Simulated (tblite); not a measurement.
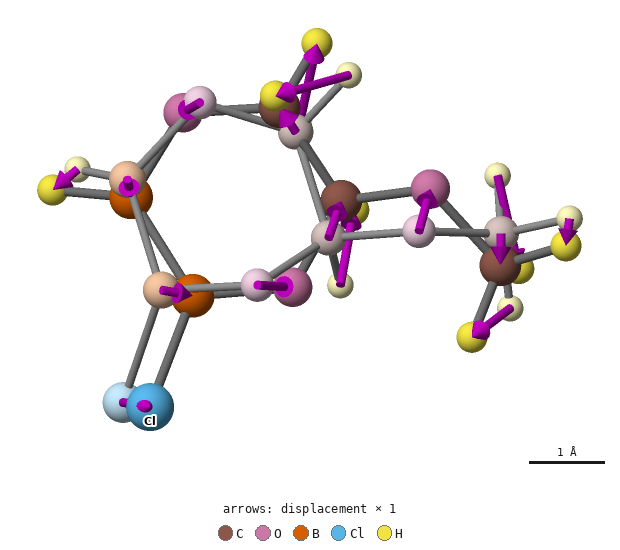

A relaxation of C₃H₇B₂ClO₃. The starting structure is drawn faded, the final one solid; purple arrows show the displacements, at their true length. The two geometries are superimposed by the best rigid fit.

A ball-and-stick model, seen face on.

All numbers below come from GFN2-xTB geometry optimisation, gas phase (tblite). 

Q: What did the optimiser do to the structure, and how much energy did it gain?

A: The largest move after the best rigid fit is that of an H atom, 1.44 Å. By element the largest moves are H 1.44 Å, Cl 1.35 Å, O 1.01 Å, C 0.73 Å, B 0.49 Å. Near-neighbour distances that change, for instance: B–O 1.478 → 1.339 Å, B–O 1.473 → 1.353 Å, B–Cl 1.838 → 1.730 Å, B–B 1.646 → 1.696 Å. Among the angles between lasting bonds that change: C–O–B 108.3° → 121.5°, C–O–B 109.6° → 121.2°, B–B–H 121.4° → 132.1°. Groups turn about C–O by about 90°, C–O by about 85°, B–O by about 70°. Over 145 geometry steps the energy falls by 59.6 kcal/mol. Cost: 0.72 s on 1 thread of AMD EPYC 9B45 (shared host).
